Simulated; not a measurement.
**CH11BO2Si3 (SMILES BC[SiH2]O[SiH2]O[SiH3]): density, localisation and related maps**

Input

```
crystal:
  periodic: [false, false, false]
  atoms:
    - symbol: C
      position_ang: [-2.106510, -1.984817, 0.738847]
    - symbol: B
      position_ang: [-2.170356, -0.538038, 0.223800]
    - symbol: O
      position_ang: [0.192329, -1.318313, 2.424452]
    - symbol: O
      position_ang: [1.779237, -0.297473, 0.478151]
    - symbol: Si
      position_ang: [-1.347316, -1.937511, 2.473305]
    - symbol: Si
      position_ang: [1.159213, -0.049408, 1.983744]
    - symbol: Si
      position_ang: [1.720053, -1.016122, -1.014740]
    - symbol: H
      position_ang: [-1.206346, -0.028838, -0.307031]
    - symbol: H
      position_ang: [-3.146608, 0.151868, 0.408631]
    - symbol: H
      position_ang: [-1.426797, -2.647604, 0.175381]
    - symbol: H
      position_ang: [-3.086842, -2.470709, 0.889809]
    - symbol: H
      position_ang: [-2.195085, -1.116281, 3.387476]
    - symbol: H
      position_ang: [-1.267246, -3.331019, 2.992118]
    - symbol: H
      position_ang: [2.288265, 0.023002, 2.943190]
    - symbol: H
      position_ang: [0.356276, 1.206352, 1.984639]
    - symbol: H
      position_ang: [0.847844, -2.228966, -0.976948]
    - symbol: H
      position_ang: [1.188641, -0.058594, -2.026126]
    - symbol: H
      position_ang: [3.099827, -1.424346, -1.402939]
basis:
  gaussian:
    orbitals: def2-SVPD
output: {forces: true, orbitals: {seedname: orbitals}}
hamiltonian:
  xc: {name: PBE0}
```

Run with:

```sh
dft run input.yaml --threads 4 --pin off --max-ram 7830MiB --events-out events.jsonl --progress --plain --runs-dir runs
```

Geometry: r2SCAN-D4/def2-SVP.

These are results of an electronic-structure code, isolated molecule in a Gaussian basis; Kohn-Sham density functional theory, functional PBE0, not measurements.

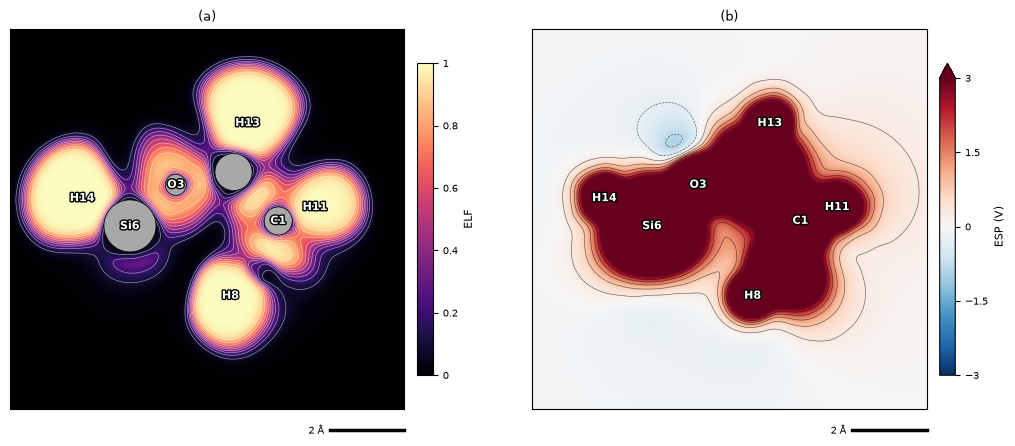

Figure 1. (a) ELF; (b) molecular electrostatic potential on the plane of atoms O3, Si6 and H14. Grey discs cover the atomic cores in the ELF map.

**Describe what can be read from this map.**

The section cuts through C, O, Si and H sites. Si–O (1.66 Å): the ELF peaks at about 0.85 between the atoms (a polar covalent bond). C–H (1.10 Å): the ELF climbs to about 1 towards the hydrogen, as it does in any bond to H: a covalent bond by its length. Si–H (1.48 Å): the ELF climbs to about 1 towards the hydrogen. The ELF also peaks beside O3, away from the bonds: lone-pair regions. In this plane, outside the dense part of the molecule, the potential is most negative (−0.9 V) near O3.

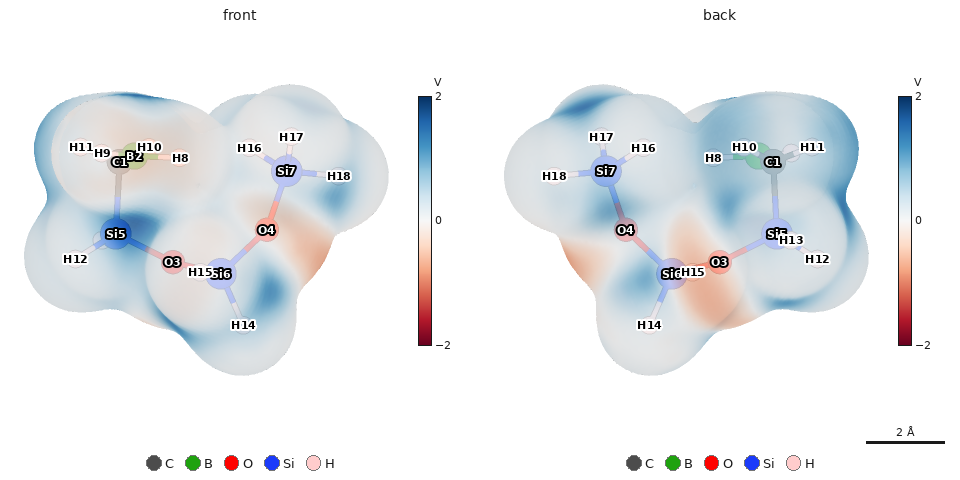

Figure 2. The electrostatic potential painted on the density surface at 0.002 e/bohr³, seen from the front and from behind; the colour scale runs from red (negative) to blue (positive).

**Where is the surface potential most negative and most positive?**

The most negative region (about −0.7 V) lies over O3 and O4, the most positive (about +1.5 V) over B2, Si5 and Si7.

**What dipole moment does the calculation give?**

Its dipole moment is 1.11 D.

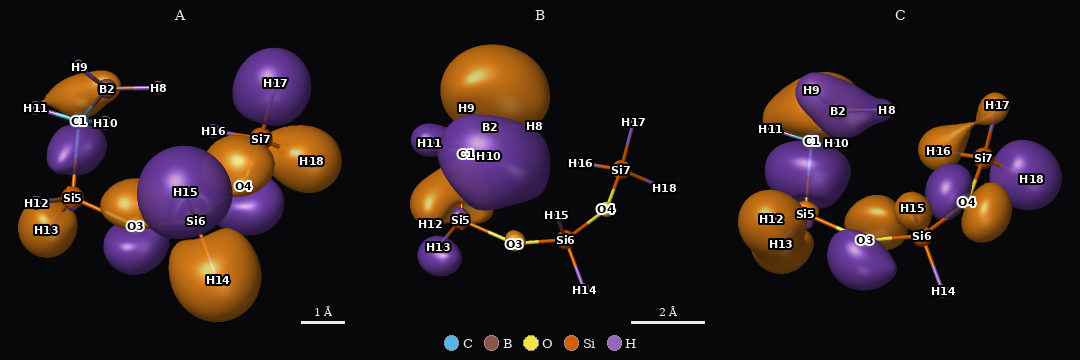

Figure 3. Three frontier orbitals at ±0.08 Å⁻³ᐟ² (orange and purple are the two phases), in no order.

**Which picture is the HOMO−1, the HOMO and the LUMO?**

C is the HOMO−1 (−8.80 eV). Its weight (Hirshfeld) is mainly on C1 (about 25 %), O3 (about 15 %), Si5 (about 15 %), O4 (about 10 %) and B2 (about 10 %). A is the HOMO (−8.46 eV). Its weight (Hirshfeld) is mainly on O4 (about 20 %), Si6 (about 15 %), H15 (about 15 %), O3 (about 10 %), H14 (about 10 %) and Si7 (about 5 %). B is the LUMO (−1.56 eV). It lies mainly on B2 (about 50 %), Si5 (about 10 %), C1 (about 10 %), H9 (about 5 %) and H8 (about 5 %).

**What is the HOMO–LUMO gap?**

6.90 eV between the orbital energies.

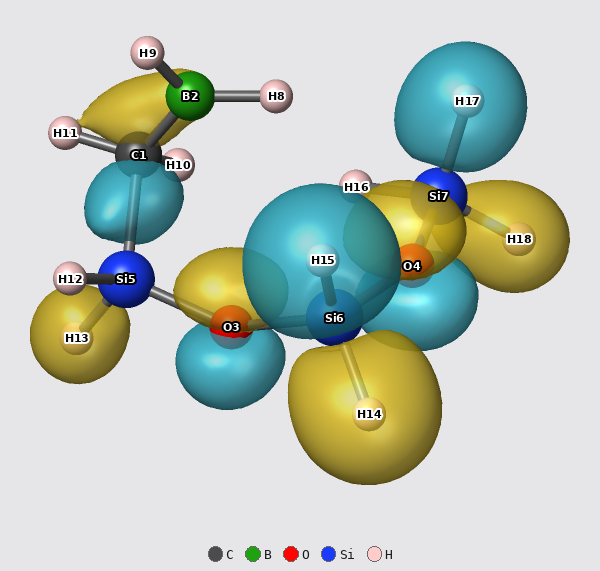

Figure 4. The HOMO at ±0.08 Å⁻³ᐟ² (yellow and cyan are the two phases), seen at an oblique angle.

**Describe this orbital and give its energy.**

By Hirshfeld shares it lies mainly on O4 (about 20 %), Si6 (about 15 %), H15 (about 15 %), O3 (about 10 %), H14 (about 10 %) and Si7 (about 5 %). Its energy is −8.46 eV.

The run behind this (18 atoms in its input) needed 7.8 s of wall time on 4 threads of Arm Neoverse V2. The host was shared with other jobs. The program was a development build.
